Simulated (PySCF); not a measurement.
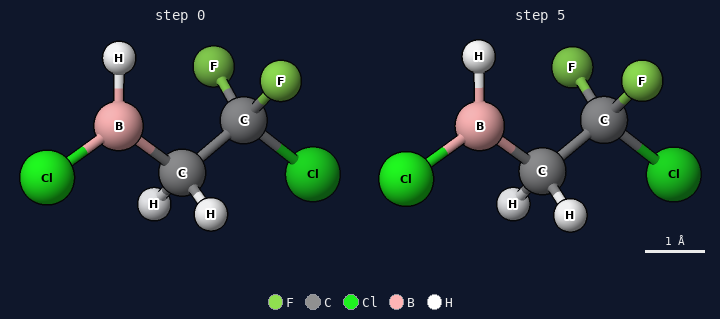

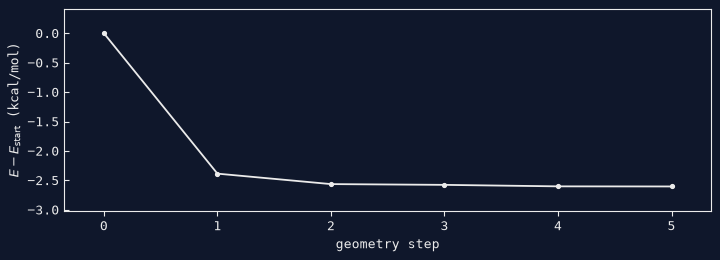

First and last geometry of a relaxation of C₂H₃BCl₂F₂, with the history of the run. The picture is a ball-and-stick view, seen at a tilt.

The start comes from GFN2-xTB. Its atoms were then displaced at random by about 0.01 Å.

These are results of PBE0-D3(BJ)/def2-SVP geometry optimisation, gas phase in PySCF 2.14.0, density-fitted response routines, not measurements. 

> Read the history and describe the run.

It converged. After 5 geometry steps the energy has fallen by 2.60 kcal/mol. The largest moves after the best rigid fit, 0.033 Å, are those of B and H atoms. By element the largest moves are H 0.033 Å, B 0.032 Å, Cl 0.029 Å, F 0.028 Å, C 0.025 Å. Some distances before and after: B–Cl 1.694 → 1.746 Å, C–H 1.065 → 1.102 Å, B–C 1.606 → 1.570 Å, B–H 1.174 → 1.202 Å. The run took 37 s on 1 thread of Arm Neoverse V1, on a shared host.
